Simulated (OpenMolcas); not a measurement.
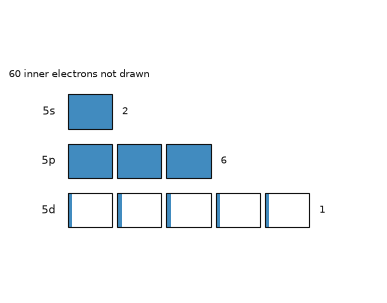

Figure 1. The outer shells of the leading configuration of the lowest level: a box for each of the 2l + 1 orbitals, shaded by the share of the shell that is filled, with the electron count at the right.

## Multiconfigurational calculation for Re⁶⁺ complex

System: Re⁶⁺ with 6 ligands (Cl; octahedron, 2.31 Å), with no charges around it.
Method: state-averaged SS-CASPT2, IPEA shift 0.25, imaginary shift 0.1 hartree, closed shells 5s 5p of the metal and the valence shells of the ligands correlated, active space 1 electron in the shell 5d, basis ANO-RCC-VTZP on the metal and ANO-RCC-VTZP on the ligands, DKH2 scalar Hamiltonian, spin-orbit coupling by RASSI with atomic mean-field integrals (OpenMolcas).

Input:
```
&GATEWAY
Coord
7

Re 0.0 0.0 0.0
Cl 2.310000 0.000000 0.000000
Cl 0.000000 2.310000 0.000000
Cl -2.310000 0.000000 0.000000
Cl 0.000000 -2.310000 0.000000
Cl 0.000000 0.000000 2.310000
Cl 0.000000 0.000000 -2.310000
Basis=Re.ANO-RCC-VTZP,Cl.ANO-RCC-VTZP
Group=XYZ
NoMove
AngMom=0.0 0.0 0.0
AMFI
RICD
&SEWARD
&RASSCF
FileOrb=start.orb
Symmetry=1
Spin=2
nActEl=1 0 0
Inactive=42 46
Ras2=5 0
CIRoot=5 5 1
SDav=5
CIMx=300
Iter=150 100
PrWF=0.3
OrbListing=Nothing
MaxOrb=0
LevShft=1.0
>>> COPY $Project.JobIph JOB001
&RASSI
NrOfJobIphs=1 5
1 2 3 4 5
IphNames
JOB001
EJob
SpinOrbit
DIPRint=1.0
SOCoupling=1000.0
Subsets=2
Property=9
'ANGMOM' 1 'ANGMOM' 2 'ANGMOM' 3 'MLTPL  1' 1 'MLTPL  1' 2 'MLTPL  1' 3
'AMFI' 1 'AMFI' 2 'AMFI' 3
SOProperty=3
'ANGMOM' 1 'ANGMOM' 2 'ANGMOM' 3
>>> COPY JOB001 $Project.JobIph
&CASPT2
Multistate=5 1 2 3 4 5
NoMult
Frozen=29 31
IPEA=0.25
Imaginary=0.1
MaxIter=60
WThr=0.0 0.3 0.05
PrWF=0.5
NoMix
```

The file start.orb holds starting orbitals from an earlier step. A driver script formed the levels outside the program, from RASSI's spin-orbit matrix and the CASPT2 energies (for multi-state variants, the effective Hamiltonian), averaged over the components of each term or state. The log and the time are those of the CASPT2 step.

Command:
```bash
OMP_NUM_THREADS=1 MOLCAS_MEM=3686 MOLCAS_PROJECT=a pymolcas a.inp > a.log  # once for each step of the input, in one work folder
```

Output (extracts):
```
--- CASPT2 ---
Orbital specifications:
      -----------------------

      Symmetry species                           1   2
                                                ag  au
      Frozen orbitals                           29  31
      Inactive orbitals                         13  15
      Active orbitals                            5   0
      Secondary orbitals                       106 109
      Deleted orbitals                           0   0
      Number of basis functions                153 155
Type of calculation                        SS-CASPT2
      Fock operator                              state-specific
      IPEA shift                                 0.25
      Real shift                                 0.00
      Imaginary shift                            0.10
      The input orbitals will be transformed to quasi-canonical
Reference energy:      -19442.2330257768
      E2 (Non-variational):      -1.8010872253
      Shift correction:          -0.0038648425
      E2 (Variational):          -1.8049520678
      Total energy:          -19444.0379778446
      Residual norm:              0.0000004405
      Reference weight:           0.58315
      Contributions to the CASPT2 correlation energy
      Active & Virtual Only:          0.0000000003
      One Inactive Excited:          -0.0875764975
      Two Inactive Excited:          -1.7135107281
Reference energy:      -19442.2330257765
      E2 (Non-variational):      -1.8010863026
      Shift correction:          -0.0038648192
      E2 (Variational):          -1.8049511218
      Total energy:          -19444.0379768983
      Residual norm:              0.0000004406
      Reference weight:           0.58315
      Contributions to the CASPT2 correlation energy
      Active & Virtual Only:          0.0000000003
      One Inactive Excited:          -0.0875755664
      Two Inactive Excited:          -1.7135107365
::    CASPT2 Root  1     Total energy: -19444.03797784
::    CASPT2 Root  2     Total energy: -19444.03797690
::    CASPT2 Root  3     Total energy: -19444.03795417
::    CASPT2 Root  4     Total energy: -19443.88606460
::    CASPT2 Root  5     Total energy: -19443.88605280
```

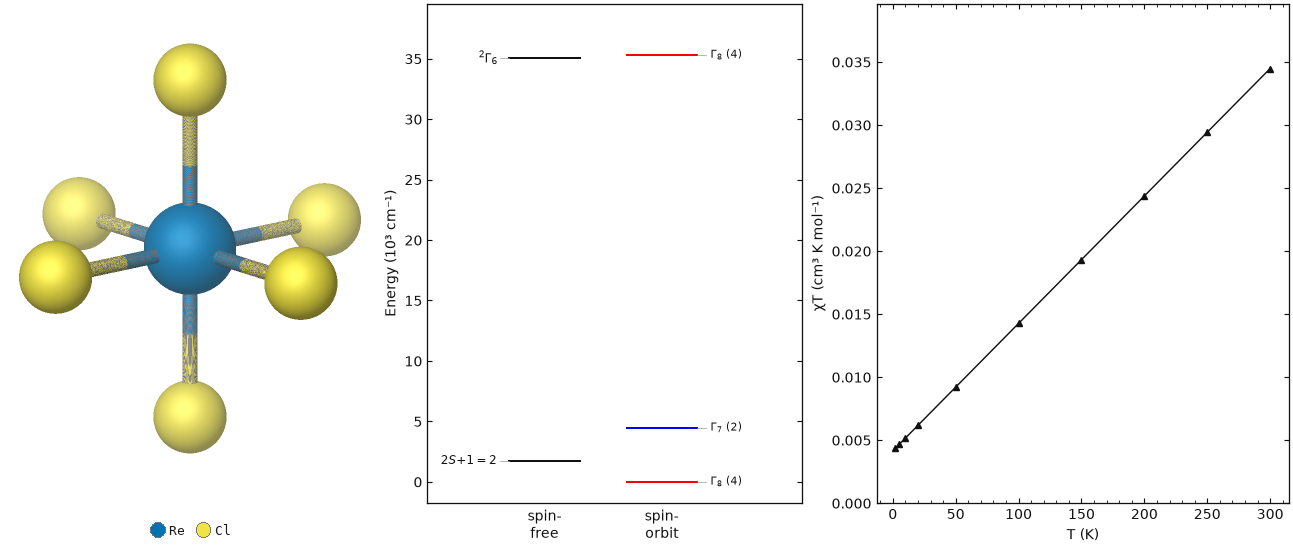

Figure 2. Re⁶⁺ (5d) with 6 ligands, Cl⁻, at 2.31 Å (arrangement: octahedron, Oh), and its levels and susceptibility. Labels give the representation in O, Td, D4 or D3 as the site allows (double group for half-integer spin) where it could be assigned and, in brackets, the degeneracy; spin-free states, where drawn, share the zero of the spin-orbit levels. Powder susceptibility by Van Vleck's formula. The ground level is Γ₈, 4-fold degenerate, 100 % from states of spin multiplicity 2. The next level lies at 4,470 cm⁻¹ (Γ₇). A ligand-field fit to the spin-free states gives |10Dq| = 33,300 cm⁻¹. χT is close to 0 cm³ K mol⁻¹ at 2 K and 0.0345 at 300 K, an effective moment of 0.53 μB.

Results in brief:

- outcome: converged
- energy of the lowest spin-free term: −19444.03797 hartree
- energy of the lowest spin-orbit level: −19444.04562 hartree
- CASPT2 correlation energy: −1.8049 hartree
- largest spread among components of a term: 5.2 cm⁻¹
- lowest reference weight: 0.577
- hardware: 1 thread of Intel Xeon (Granite Rapids), 128 GiB of memory available, shared host
- wall time: 2 min
- peak memory: 0.69 GiB

Remarks:

Limits: covalent bonds, ligand orbitals missing from the active space; distances are set from ionic radii, not optimised.
